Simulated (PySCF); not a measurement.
## Electronic structure of Cl₄Si···C₂H₆S···C₂H₆S in real space

```xyz
23

Si   -0.8454    0.0321   -0.8396
S    -0.6335   -0.0560    1.7188
C    -1.6956   -1.4159    2.2364
C    -1.6247    1.3184    2.3302
H    -2.6474   -1.3659    1.6885
H    -1.8537   -1.3407    3.3211
H    -1.1772   -2.3489    1.9919
H    -2.5792    1.3518    1.7858
H    -1.7843    1.1808    3.4085
H    -1.0612    2.2390    2.1448
Cl   -0.6560    0.0860   -2.9501
S     1.7123    0.0065   -0.6292
C     2.2882    1.3914   -1.6266
C     2.2693   -1.3440   -1.6826
H     1.7466    1.4034   -2.5834
H     3.3706    1.2832   -1.7806
H     2.0739    2.3095   -1.0696
H     1.7423   -1.2971   -2.6464
H     3.3565   -1.2577   -1.8160
H     2.0221   -2.2813   -1.1730
Cl   -2.9570    0.0509   -0.6510
Cl   -0.5836    2.1522   -0.5419
Cl   -0.6257   -2.1078   -0.6578
```

Geometry: PBE0-D3(BJ)/def2-SVP.

Computed with PBE0/pcSseg-1, SCF density, gas phase, non-relativistic (PySCF).

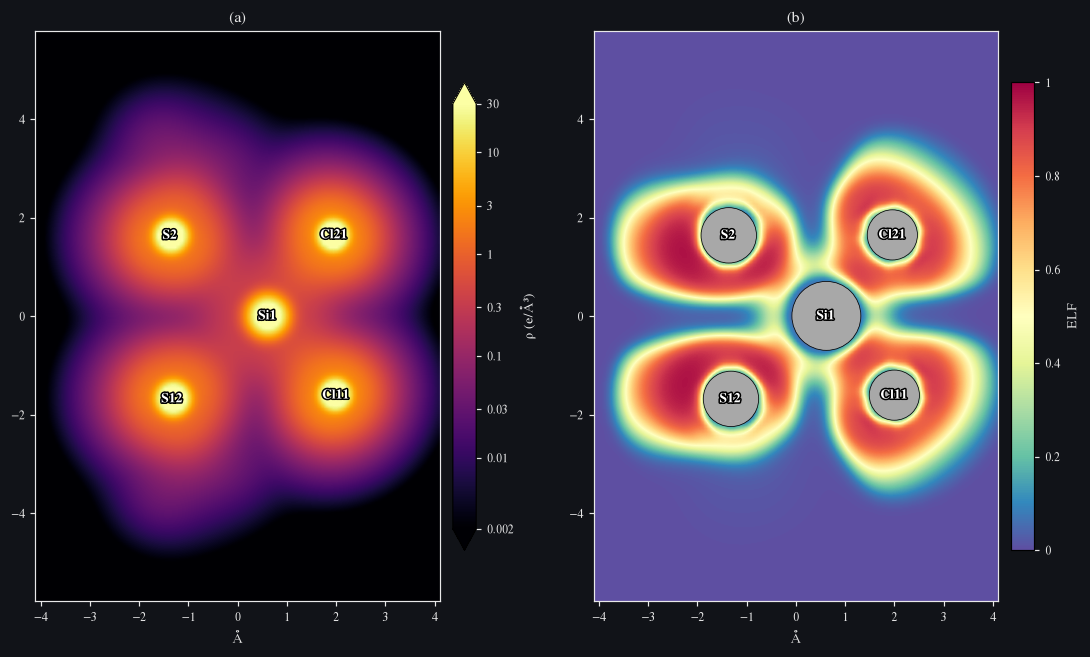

Figure 1. (a) electron density; (b) ELF on the plane of atoms Cl11, Si1 and Cl21. Grey discs cover the atomic cores in the ELF map.

> What do the fields say about this system?

The plane passes through Si, S and Cl nuclei. Si1···S12 (2.57 Å): the density falls to about 0.33 e/Å³ on the way; the ELF peaks at about 0.95 between the atoms. Si–Cl (2.12 Å): ρ at the midpoint is about 0.83 e/Å³; the ELF peaks at about 0.90 between the atoms; a polar covalent bond. The ELF also peaks beside S12, Cl11, Cl21 and S2, away from the bonds: lone-pair regions.

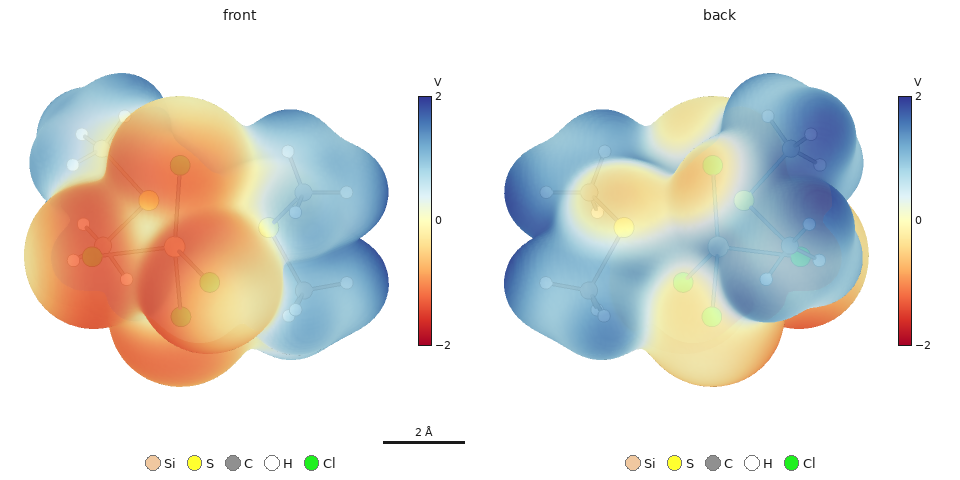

Figure 2. The electrostatic potential painted on the density surface at 0.004 e/bohr³, seen from the front and from behind; the colour scale runs from red (negative) to blue (positive).

> Where is the surface potential most negative and most positive?

The most negative region (about −1.3 V) lies over Cl11 and Cl21, the most positive (about +1.8 V) over the C and H atoms.

Timing: the PBE0/pcSseg-1 NMR shielding run behind this (23 atoms in its input) needed 43 s of wall time on 2 threads of AMD EPYC 9R45, with a peak memory of 2.5 GiB. The host was shared, so the time is rough.
